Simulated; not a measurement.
# Bi3B: which structure is lowest, part 2 of 3

Which of 2 starting structures gives the lowest energy for Bi3B? Each is relaxed alike.

DFT PBE, scalar-relativistic, plane waves, PAW. The steps go on from the part before.

## (4) Relaxing cell and atoms (candidate A)

Contents of input.yaml:

```yaml
crystal:
  lattice:
    - [4.8108066242, 0.0, 0.0]
    - [0.0, 4.8108066242, 0.0]
    - [0.0, 0.0, 4.8108066242]
  atoms:
    - { symbol: B, position: [0.0, 0.0, 0.0] }
    - { symbol: Bi, position: [0.0, 0.5, 0.5] }
    - { symbol: Bi, position: [0.5, 0.0, 0.5] }
    - { symbol: Bi, position: [0.5, 0.5, 0.0] }
basis:
  ecutwfc: 420
kpoints:
  mp_grid: { grid: [10, 10, 10] }
hamiltonian:
  xc: pbe
scf:
  occupations: { method: gaussian, width: 0.1 }
output:
  forces: true
  stress: true
  eigenvalues: true
relax:
  adjacent_minimum: "off"
  f_tol: 0.01
  max_steps: 80
  cell: { stress_tol: 0.05 }
```

Command:

```console
$ dft run input.yaml --threads 1 --pin off --max-ram 2560MiB --backend cpu --events-out ev --progress --plain --runs-dir out
```

The program printed:

```text
Warning: RAYON_NUM_THREADS=1 ignored (pool sized by the plan → 1); use --threads N
Engine: dft, aarch64-unknown-linux-gnu
Pseudopotentials: kind: paw
Pseudopotential: B, paw, valence charge 3, recommended cutoff 420 eV (normal), B.paw
Pseudopotential: Bi, paw, valence charge 15, recommended cutoff 420 eV (normal), Bi.paw
Functional definition: PBE
  parameter kappa = 0.804
  parameter beta = 0.06672455060314922
  exchange = pbe_x(kappa = kappa, mu = beta*pi^2/3)
  correlation = pbe_c(beta = beta)
Crystal: 4 atoms, lattice volume = 111.341 Å³
Basis set: ecut = 420 eV, 2109 PW (Γ), exchange–correlation on 72×72×72 points (8 copies of the dense FFT grid, shifted against one another)
Bands: 29, of which v1, the nominal top of the filled ones, is band 24 counted from 1 (23 counted from 0)
Symmetry: 48 space group operations
Space group: Pm-3m (ITA 221), of the structure as read, at distance tolerance 4.8e-5 Å
k-points: 56 of 1000
Non-local potential: B, projectors of the file, l = 0: 2, l = 1: 2, l = 2: 1
Non-local potential: Bi, projectors of the file, l = 0: 2, l = 1: 2, l = 2: 2, l = 3: 2
PAW form: soft (Blöchl's): semilocal exchange-correlation on the pseudo side does not see the compensation charge
PAW one-centre angular grid: B, 110 points (default); XC on 64 Gauss nodes
PAW one-centre angular grid: Bi, 590 points (default); XC on 64 Gauss nodes
Initial density: superposition of atomic densities (neutral atoms: chi_scale 0, normalization atom), corrected by the library's trained network
Initial wavefunctions: pseudopotential atomic-orbital guess
Functional: x = pbe(κ = 0.804, μ = 0.2195149727645171), c = pbe(β = 0.06672455060314922)
SCF iter   1: F=—  HF=-37341.313787 eV  |F-HF|=—  |Δ(HF+E_count)|=         —  Δρ=1.24e-3  dr2=2.77e-3  ethr=1.77e-3  ⟨swp⟩=6.7  Hψ=7288  notcnv=0
preconditioner: auto → Kerker (q_TF=auto, 2.371 Å⁻¹)  [metal: Δε(μ)=0.025 eV  Ē_g=18.071 eV  σ=0.100 eV  W_gap=0.14  n_scr=26 (ndim 8)  ℏωp=24.4 eV  f_vac=0.000  D(μ)=2.17/eV (n_scr^D=18)]
SCF iter   2: F=—  HF=-37341.312449 eV  |F-HF|=—  |Δ(HF+E_count)|=   1.34e-3  Δρ=7.38e-4  dr2=1.01e-3  ethr=5.77e-6  ⟨swp⟩=2.1  Hψ=3299  notcnv=0  defer=1
SCF iter   3: F=—  HF=-37341.312500 eV  |F-HF|=—  |Δ(HF+E_count)|=   5.02e-5  Δρ=2.70e-4  dr2=1.23e-4  ethr=2.10e-6  ⟨swp⟩=2.0  Hψ=2084  notcnv=0  defer=1
SCF iter   4: F=—  HF=-37341.312474 eV  |F-HF|=—  |Δ(HF+E_count)|=   2.62e-5  Δρ=1.09e-4  dr2=1.60e-5  ethr=2.56e-7  ⟨swp⟩=2.2  Hψ=2245  notcnv=0  defer=1
SCF iter   5: F=—  HF=-37341.312494 eV  |F-HF|=—  |Δ(HF+E_count)|=   2.09e-5  Δρ=3.40e-5  dr2=1.43e-6  ethr=3.33e-8  ⟨swp⟩=2.4  Hψ=2573  notcnv=0  defer=1
SCF iter   6: F=—  HF=-37341.312495 eV  |F-HF|=—  |Δ(HF+E_count)|=   4.33e-7  Δρ=1.51e-5  dr2=1.86e-7  ethr=2.98e-9  ⟨swp⟩=2.0  Hψ=2881  notcnv=0  defer=1
SCF iter   7: F=-37341.312495 eV  HF=-37341.312495 eV  |F-HF|=1.18e-9  |Δ(HF+E_count)|=   4.15e-8  Δρ=1.94e-6  dr2=4.49e-9  ethr=2.08e-10  ⟨swp⟩=6.2  Hψ=6553  notcnv=0
SCF 1 converged in 7 iterations: F = -37341.312495 eV  dr2 = 4.49e-9
relax step   1: F+E_penalty+E_count = -37341.31249477 eV  Δ(F+E_penalty+E_count) = +0.000e0 eV  max|allowed force component| = 7.902e-29 eV/Å  Δτ_max = 0.0000 Å  P = -1.510 GPa  Ω = 111.341 Å³  (7 SCF iters, dr2 threshold 1.00e-7 eV, accepted)
Crystal: 4 atoms, lattice volume = 105.736 Å³
Basis set: ecut = 420 eV, 2103 PW (Γ), exchange–correlation on 72×72×72 points (8 copies of the dense FFT grid, shifted against one another)
Initial density: handed on by an earlier stage of this run
Initial wavefunctions: those handed on with the density
iter 1 solved again at ethr=3.61e-5 eV; its pass at ethr=3.10e-3 eV (dr2=1.73e-2 eV) is discarded
SCF iter   1: F=—  HF=-37341.327095 eV  |F-HF|=—  |Δ(HF+E_count)|=         —  Δρ=2.25e-3  dr2=1.75e-2  ethr=3.61e-5  ⟨swp⟩=1.9  Hψ=9088  notcnv=0
preconditioner: auto → Kerker (q_TF=auto, 2.392 Å⁻¹)  [metal: Δε(μ)=0.012 eV  Ē_g=18.191 eV  σ=0.100 eV  W_gap=0.07  n_scr=26 (ndim 8)  ℏωp=25.0 eV  f_vac=0.000  D(μ)=2.00/eV (n_scr^D=6)]
SCF iter   2: F=—  HF=-37341.324242 eV  |F-HF|=—  |Δ(HF+E_count)|=   2.85e-3  Δρ=6.65e-4  dr2=1.46e-3  ethr=3.61e-5  ⟨swp⟩=1.8  Hψ=1710  notcnv=0
SCF iter   3: F=—  HF=-37341.324030 eV  |F-HF|=—  |Δ(HF+E_count)|=   2.11e-4  Δρ=2.57e-4  dr2=8.59e-5  ethr=3.03e-6  ⟨swp⟩=2.0  Hψ=1888  notcnv=0
SCF iter   4: F=—  HF=-37341.324070 eV  |F-HF|=—  |Δ(HF+E_count)|=   3.94e-5  Δρ=4.06e-5  dr2=1.83e-6  ethr=1.79e-7  ⟨swp⟩=2.0  Hψ=1929  notcnv=0
SCF iter   5: F=-37341.324070 eV  HF=-37341.324070 eV  |F-HF|=1.79e-8  |Δ(HF+E_count)|=   6.72e-7  Δρ=9.20e-6  dr2=1.22e-7  ethr=8.33e-10  ⟨swp⟩=7.2  Hψ=7888  notcnv=0
SCF 2 converged in 5 iterations: F = -37341.324070 eV  dr2 = 1.22e-7
relax step   2: F+E_penalty+E_count = -37341.32407022 eV  Δ(F+E_penalty+E_count) = -1.158e-2 eV  max|allowed force component| = 4.188e-29 eV/Å  Δτ_max = 0.0000 Å  P = +1.064 GPa  Ω = 105.736 Å³  energy of the carried Pulay correction = +1.412e-3 eV  (5 SCF iters, dr2 threshold 4.00e-7 eV, accepted)
Crystal: 4 atoms, lattice volume = 107.983 Å³
iter 1 solved again at ethr=6.29e-6 eV; its pass at ethr=3.10e-3 eV (dr2=3.02e-3 eV) is discarded
SCF iter   1: F=—  HF=-37341.330843 eV  |F-HF|=—  |Δ(HF+E_count)|=         —  Δρ=9.37e-4  dr2=3.11e-3  ethr=6.29e-6  ⟨swp⟩=2.0  Hψ=9109  notcnv=0
preconditioner: auto → Kerker (q_TF=auto, 2.383 Å⁻¹)  [metal: Δε(μ)=0.076 eV  Ē_g=18.188 eV  σ=0.100 eV  W_gap=0.40  n_scr=26 (ndim 8)  ℏωp=24.8 eV  f_vac=0.000  D(μ)=2.09/eV (n_scr^D=18)]
SCF iter   2: F=—  HF=-37341.330327 eV  |F-HF|=—  |Δ(HF+E_count)|=   5.16e-4  Δρ=2.90e-4  dr2=2.95e-4  ethr=6.29e-6  ⟨swp⟩=1.7  Hψ=1717  notcnv=0
SCF iter   3: F=—  HF=-37341.330317 eV  |F-HF|=—  |Δ(HF+E_count)|=   1.01e-5  Δρ=1.03e-4  dr2=1.28e-5  ethr=6.15e-7  ⟨swp⟩=2.0  Hψ=1913  notcnv=0
SCF iter   4: F=—  HF=-37341.330318 eV  |F-HF|=—  |Δ(HF+E_count)|=   1.13e-6  Δρ=1.65e-5  dr2=5.25e-7  ethr=2.67e-8  ⟨swp⟩=2.0  Hψ=1947  notcnv=0
SCF iter   5: F=-37341.330318 eV  HF=-37341.330318 eV  |F-HF|=4.58e-10  |Δ(HF+E_count)|=   9.46e-8  Δρ=4.32e-6  dr2=2.74e-8  ethr=8.33e-10  ⟨swp⟩=6.0  Hψ=6830  notcnv=0
SCF 3 converged in 5 iterations: F = -37341.330318 eV  dr2 = 2.74e-8
relax step   3: F+E_penalty+E_count = -37341.33031819 eV  Δ(F+E_penalty+E_count) = -6.248e-3 eV  max|allowed force component| = 2.129e-29 eV/Å  Δτ_max = 0.0000 Å  P = -0.067 GPa  Ω = 107.983 Å³  energy of the carried Pulay correction = +8.371e-4 eV  (5 SCF iters, dr2 threshold 4.00e-7 eV, accepted)
Crystal: 4 atoms, lattice volume = 107.847 Å³
iter 1 solved again at ethr=2.33e-8 eV; its pass at ethr=3.10e-3 eV (dr2=1.12e-5 eV) is discarded
SCF iter   1: F=—  HF=-37341.330362 eV  |F-HF|=—  |Δ(HF+E_count)|=         —  Δρ=5.65e-5  dr2=1.11e-5  ethr=2.33e-8  ⟨swp⟩=2.9  Hψ=8841  notcnv=0
preconditioner: auto → Kerker (q_TF=auto, 2.384 Å⁻¹)  [metal: Δε(μ)=0.057 eV  Ē_g=18.177 eV  σ=0.100 eV  W_gap=0.31  n_scr=26 (ndim 8)  ℏωp=24.8 eV  f_vac=0.000  D(μ)=2.09/eV (n_scr^D=18)]
SCF iter   2: F=—  HF=-37341.330382 eV  |F-HF|=—  |Δ(HF+E_count)|=   1.97e-5  Δρ=1.65e-5  dr2=9.17e-7  ethr=2.31e-8  ⟨swp⟩=1.9  Hψ=1737  notcnv=0
SCF iter   3: F=—  HF=-37341.330382 eV  |F-HF|=—  |Δ(HF+E_count)|=   1.67e-7  Δρ=5.73e-6  dr2=4.50e-8  ethr=1.91e-9  ⟨swp⟩=1.9  Hψ=1808  notcnv=0
SCF iter   4: F=-37341.330382 eV  HF=-37341.330382 eV  |F-HF|=2.18e-11  |Δ(HF+E_count)|=  1.02e-10  Δρ=1.20e-6  dr2=1.34e-9  ethr=2.31e-11  ⟨swp⟩=5.3  Hψ=6378  notcnv=0
SCF 4 converged in 4 iterations: F = -37341.330382 eV  dr2 = 1.34e-9
relax step   4: F+E_penalty+E_count = -37341.33038154 eV  Δ(F+E_penalty+E_count) = -6.335e-5 eV  max|allowed force component| = 3.439e-29 eV/Å  Δτ_max = 0.0000 Å  P = -0.003 GPa  Ω = 107.847 Å³  energy of the carried Pulay correction = +8.713e-4 eV  (4 SCF iters, dr2 threshold 1.11e-8 eV, accepted)
Basis set: ecut = 420 eV, 2103 PW (Γ), exchange–correlation on 64×64×64 points (8 copies of the dense FFT grid, shifted against one another)
Initial wavefunctions: pseudopotential atomic-orbital guess (no wavefunctions were taken with the density)
iter 1 solved again at ethr=5.90e-8 eV; its pass at ethr=3.10e-3 eV (dr2=2.83e-5 eV) is discarded
SCF iter   1: F=—  HF=-37341.329545 eV  |F-HF|=—  |Δ(HF+E_count)|=         —  Δρ=4.46e-5  dr2=4.28e-7  ethr=5.90e-8  ⟨swp⟩=3.6  Hψ=12372  notcnv=0
preconditioner: auto → Kerker (q_TF=auto, 2.384 Å⁻¹)  [metal: Δε(μ)=0.058 eV  Ē_g=18.178 eV  σ=0.100 eV  W_gap=0.31  n_scr=26 (ndim 8)  ℏωp=24.8 eV  f_vac=0.000  D(μ)=2.09/eV (n_scr^D=18)]
SCF iter   2: F=—  HF=-37341.329510 eV  |F-HF|=—  |Δ(HF+E_count)|=   3.56e-5  Δρ=2.32e-5  dr2=9.78e-8  ethr=8.92e-10  ⟨swp⟩=2.3  Hψ=2983  notcnv=0
SCF iter   3: F=—  HF=-37341.329510 eV  |F-HF|=—  |Δ(HF+E_count)|=   1.57e-7  Δρ=3.32e-6  dr2=2.29e-9  ethr=2.04e-10  ⟨swp⟩=3.0  Hψ=3003  notcnv=0
SCF iter   4: F=—  HF=-37341.329510 eV  |F-HF|=—  |Δ(HF+E_count)|=   3.91e-9  Δρ=3.42e-7  dr2=9.78e-11  ethr=4.77e-12  ⟨swp⟩=2.0  Hψ=2129  notcnv=0
SCF iter   5: F=-37341.329510 eV  HF=-37341.329510 eV  |F-HF|=7.28e-12  |Δ(HF+E_count)|=  7.28e-12  Δρ=6.21e-8  dr2=3.45e-12  ethr=1.00e-12  ⟨swp⟩=5.7  Hψ=6667  notcnv=0
SCF 5 converged in 5 iterations: F = -37341.329510 eV  dr2 = 3.45e-12
relax step   5: F+E_penalty+E_count = -37341.32950969 eV  Δ(F+E_penalty+E_count) = +8.718e-4 eV  max|allowed force component| = 5.603e-29 eV/Å  Δτ_max = 0.0000 Å  P = -0.003 GPa  Ω = 107.847 Å³  stress off target by 2.62e-3 GPa  SCF on the basis re-selected at this cell (its energy is not comparable with the rows above)  (5 SCF iters)
basis re-selected at this cell: Δ(F+E_penalty+E_count) = +8.718e-4 eV, ΔP = -0.000 GPa vs the last step (what re-selecting the basis moved, of the pressure what is left beyond the Pulay correction that the steps carried, after the strain that the cell walked since its last selection, with what the two solves' SCF thresholds leave and, on support functions, any second-order correction that the steps lacked; it is no measure of the basis error at this ecutwfc). The dense FFT grid was sized anew with the basis: this SCF ran on 32×32×32 points, the steps before it on 36×36×36, so part of this shift can come from that change (see relax.cell in the input reference). This SCF's stress stands 2.62e-3 GPa from its target on what of the cell is left free (relax.cell.stress_tol is 5.00e-2 GPa) and its largest allowed force component is 5.60e-29 eV/Å (relax.f_tol is 1.00e-2 eV/Å): within both
SCF converged after 5 iterations
Free energy (F): -37341.329510 eV
Harris-Foulkes:  -37341.329510 eV  (|F-HF|=7.28e-12)
Internal energy: -37341.319058 eV  (E = F + TS)
E sigma→0 (E₀):  -37341.324284 eV
Entropy (-TS):   -0.010452 eV (-2.613 meV/atom)
Fermi energy:    10.704544 eV
--- Per-component energies (eV) ---
  E_band       = -279.472304
  E_kinetic    = 939.106114
  E_local      = -4540.096195  (includes V_loc(G=0)·N_el)
  E_nonlocal   = 1696.417395
  E_hartree    = 1475.302702
  E_xc         = -482.186154
  E_vxc        = -465.735125  (∫ρ·V_xc dr)
  E_paw        = -32066.980441  (= ΣΔE_a)
  E_vpaw       = -859.768630  (= ΣTr[D̂ρ^β])
  E_aug_tail   = -0.001301  (compensation charges beyond the density's cutoff)
  E_ewald      = -4362.881178
  E_smearing   = -0.010452  (= −TS)
  E_closure    = -0.000000  (closes the sum)
  Σ components = -37341.329510   (vs F -37341.329510, Δ=0.00e0)
--- Forces (eV/Å), atoms counted from 1 ---
  atom   1  B     -0.00000000    -0.00000000     0.00000000
  atom   2  Bi     0.00000000    -0.00000000    -0.00000000
  atom   3  Bi     0.00000000     0.00000000    -0.00000000
  atom   4  Bi     0.00000000     0.00000000    -0.00000000
  max |Σ_I F_I| component: 4.52e-29 eV/Å
--- Stress (GPa, compression-positive) ---
       -0.002618      -0.000000       0.000000
       -0.000000      -0.002618      -0.000000
        0.000000      -0.000000      -0.002618
  P = ⅓ Tr σ = -0.0026 GPa (-0.026 kbar)
--- Band table (eV; the first three rows and the last of 56) ---
  k-point 0: bands = ["-12.5520", "-12.5520", "-12.5520", "-12.5194", "-12.4304", "-12.4304", "-12.3404", "-12.3404", "-12.3404", "-12.3162", "-12.3162", "-12.2493", "-12.2236", "-12.2236", "-12.2236", "-2.8917", "1.4500", "1.4500", "5.8308", "6.4885", "6.4885", "6.4885", "11.6256", "11.6256", "11.6256", "11.8227", "11.8227", "11.8227", "15.1214"]
  k-point 1: bands = ["-12.5512", "-12.5445", "-12.5445", "-12.5147", "-12.4299", "-12.4263", "-12.3412", "-12.3406", "-12.3406", "-12.3202", "-12.3161", "-12.2530", "-12.2318", "-12.2318", "-12.2236", "-2.8328", "1.2520", "1.4605", "5.5914", "6.5632", "6.5632", "7.0257", "11.4302", "11.4363", "11.4363", "11.5738", "11.8065", "11.8065", "15.2592"]
  k-point 2: bands = ["-12.5489", "-12.5228", "-12.5228", "-12.5016", "-12.4286", "-12.4147", "-12.3435", "-12.3414", "-12.3414", "-12.3316", "-12.3159", "-12.2636", "-12.2555", "-12.2555", "-12.2236", "-2.6590", "0.7518", "1.4884", "5.3979", "6.7838", "6.7838", "8.0045", "10.8018", "10.8018", "11.0091", "11.0517", "11.9900", "11.9900", "14.8101"]
  k-point 55: bands = ["-12.4774", "-12.4774", "-12.4774", "-12.4604", "-12.4604", "-12.4604", "-12.4281", "-12.3329", "-12.3329", "-12.3329", "-12.3147", "-12.3147", "-12.2465", "-12.2465", "-12.2465", "-0.0081", "-0.0081", "-0.0081", "4.7088", "5.2385", "5.9648", "5.9648", "5.9648", "13.7360", "13.7360", "13.7360", "14.9110", "14.9110", "15.5249"]
--- Relaxed structure (4 steps of the walk, 4 accepted, 1 SCFs on fresh bases) ---
  F+E_penalty+E_count = -37341.32950969 eV   max|allowed force component| = 5.603e-29 eV/Å   (the final SCF, on the basis selected at the relaxed cell)
  cell:  # Å, volume = 107.8475 Å³
    - [4.759960593417358, -5.1358131850326295e-34, -4.49383653690355e-34]
    - [-5.1358131850326295e-34, 4.759960593417358, 5.135813185032629e-34]
    - [-4.49383653690355e-34, 5.135813185032629e-34, 4.759960593417358]
  atoms:
    - { symbol: B, position: [3.9199380710583963e-35, -1.522103612709459e-35, -3.3361175073250116e-36] }
    - { symbol: Bi, position: [5.8382056374690493e-36, 0.5, 0.5] }
    - { symbol: Bi, position: [0.5, 8.131786424078758e-36, 0.5] }
    - { symbol: Bi, position: [0.5, 0.5, 1.6680587536772468e-36] }
```

Wall time 39 s (1 thread of Arm Neoverse V2, shared host); peak memory 0.44 GiB.

Relaxation path:

```
step  energy from step 1 (eV/cell)  largest force component (eV/Å)  pressure (GPa)  volume (Å³)
   1                        0.0000                          0.0000           -1.51       111.34
   2                       -0.0116                          0.0000            1.06       105.74
   3                       -0.0178                          0.0000           -0.07       107.98
   4                       -0.0179                          0.0000            0.00       107.85
   5                       -0.0170                          0.0000            0.00       107.85
```

Step 1 is the start. Step 5 repeats the geometry before it on a plane-wave basis chosen anew for that cell, so its energy need not be comparable with the rows above.

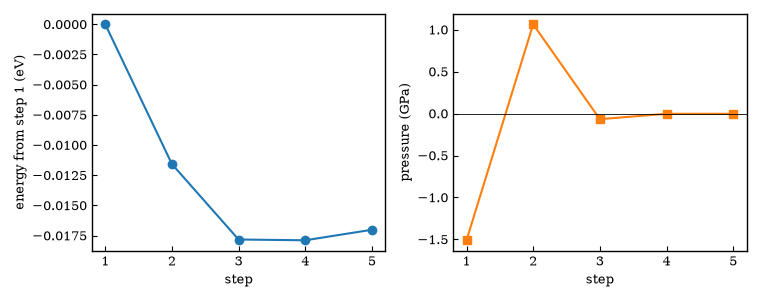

Energy and pressure along the relaxation.

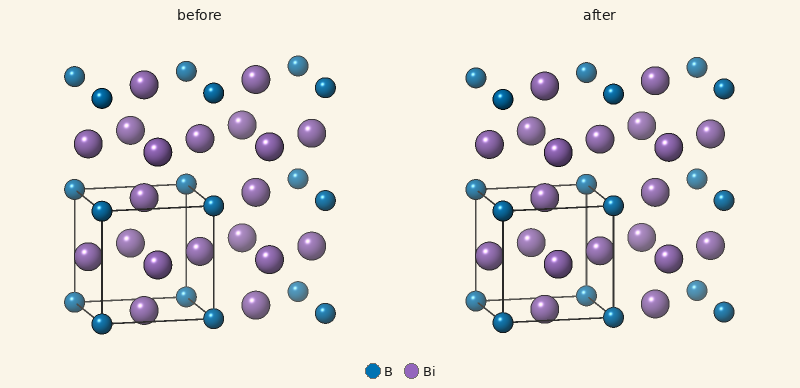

The structure before (left) and after (right) the relaxation, drawn at the same scale. The change is too small to see at this scale.

|  | before | after | change |
| --- | --- | --- | --- |
| a (Å) | 4.811 | 4.760 | -1.1 % |
| b (Å) | 4.811 | 4.760 | -1.1 % |
| c (Å) | 4.811 | 4.760 | -1.1 % |
| volume (Å³/atom) | 27.84 | 26.96 | -3.1 % |
| shortest distance (Å) | 3.402 | 3.366 | -1.1 % |
| space group (0.01 Å) | Pm-3m | Pm-3m | same |

The run keeps the 48 symmetry operations of the start, so it could not have lowered the symmetry.

## (5) Candidate B: ReO3 type (Pm-3m, No. 221)

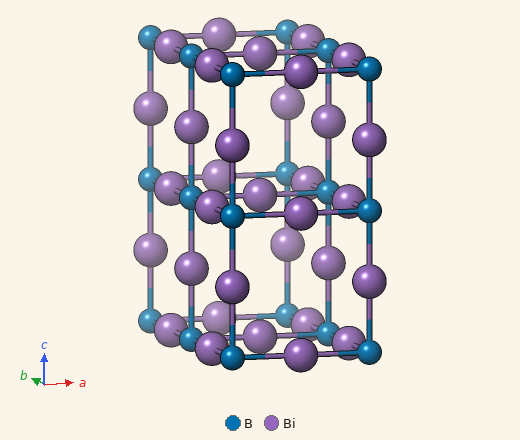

The start of candidate B, seen slightly off an axis (boron blue, bismuth purple); 1×2×2 cells, with atoms on the faces drawn twice.

```
B Bi
1.0
     4.99675    0.00000    0.00000
     0.00000    4.99675    0.00000
     0.00000    0.00000    4.99675
B Bi
1 3
Direct
  0.00000 0.00000 0.00000
  0.50000 0.00000 0.00000
  0.00000 0.50000 0.00000
  0.00000 0.00000 0.50000
```

## (6) A first look at the start (candidate B)

Contents of input.yaml:

```yaml
crystal:
  lattice:
    - [4.9967504447, 0.0, 0.0]
    - [0.0, 4.9967504447, 0.0]
    - [0.0, 0.0, 4.9967504447]
  atoms:
    - { symbol: B, position: [0.0, 0.0, 0.0] }
    - { symbol: Bi, position: [0.5, 0.0, 0.0] }
    - { symbol: Bi, position: [0.0, 0.5, 0.0] }
    - { symbol: Bi, position: [0.0, 0.0, 0.5] }
basis:
  ecutwfc: 420
kpoints:
  mp_grid: { grid: [4, 4, 4] }
hamiltonian:
  xc: pbe
scf:
  occupations: { method: gaussian, width: 0.1 }
  lower_state_search: "off"
output:
  forces: true
  stress: true
  eigenvalues: true
```

Command:

```console
$ dft run input.yaml --threads 1 --pin off --max-ram 2560MiB --backend cpu --events-out ev --progress --plain --runs-dir out
```

The program printed, cut to the lines that bear on the results:

```text
[...]
SCF converged after 6 iterations
Free energy (F): -37341.770654 eV
[...]
E sigma→0 (E₀):  -37341.759769 eV
Entropy (-TS):   -0.021769 eV (-5.442 meV/atom)
Fermi energy:    8.643928 eV
[...]
--- Forces (eV/Å), atoms counted from 1 ---
  atom   1  B     -0.00000000    -0.00000000     0.00000000
  atom   2  Bi     0.00000000    -0.00000000     0.00000000
  atom   3  Bi     0.00000000     0.00000000     0.00000000
  atom   4  Bi     0.00000000     0.00000000     0.00000000
[...]
--- Stress (GPa, compression-positive) ---
        3.848738       0.000000       0.000000
        0.000000       3.848738       0.000000
        0.000000       0.000000       3.848738
  P = ⅓ Tr σ = 3.8487 GPa (38.487 kbar)
--- Band table (eV; the first three rows and the last of 10) ---
[...]
```

It took 2 s on 1 thread of Arm Neoverse V2, shared host; peak memory 0.34 GiB.

From the probe: pressure 3.8 GPa, largest force 0.00 eV/Å, gap on this mesh none (metal). By this gap the next run takes a mesh of 10×10×10.

(Continued in part 3 of 3.)
